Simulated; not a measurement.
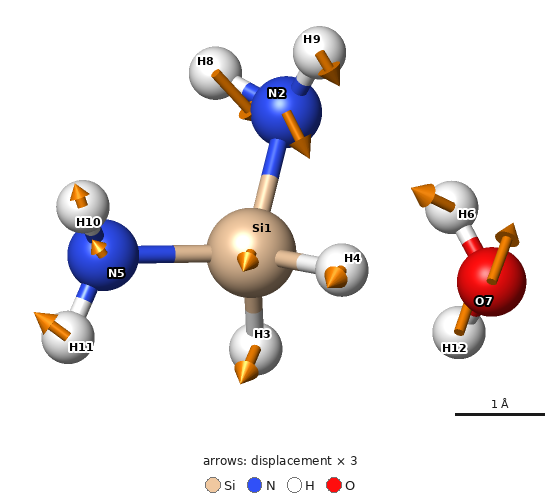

A relaxation of SiN₂H₈O. The starting structure is drawn; orange arrows show the displacements, magnified 3 times. The two geometries are superimposed by the best rigid fit.

The picture is a ball-and-stick view, seen at a tilt.

The run was meant to prepare an end point of a later path (reaction) calculation, from a guessed geometry; whether the relaxed structure still is that end point isn't judged here.

These are results of an electronic-structure code, RKS PBE0-D4/cc-pVDZ, not measurements. Set-up: no spin polarisation; force threshold 0.03 eV/Å; at most 50 steps.

### Describe the change and its energy.

The energy falls by 0.077 eV in 7 accepted moves (9 points after the start). Largest force component: 0.58 eV/Å at the start, 0.019 eV/Å at the end. The line search rejected the trial steps at points 1, 8 of the run, counted from 0. The largest moves after the best rigid fit, 0.29 Å, are those of H8 and H12. Largest moves by element: H 0.29 Å, O 0.28 Å, N 0.20 Å, Si 0.11 Å. Among the contacts that change: Si1–N2 1.795 → 1.766 Å, H6–O7 0.969 → 0.977 Å, O7–H12 0.958 → 0.965 Å. Cost: 11 s on 2 threads of AMD EPYC 9R45 96-Core Processor (Zen 5), on a shared host, peak memory 0.22 GiB.

Limits of the set-up: the start holds two separate molecules, 2.3 Å apart at their closest, whose relative position is a soft coordinate.
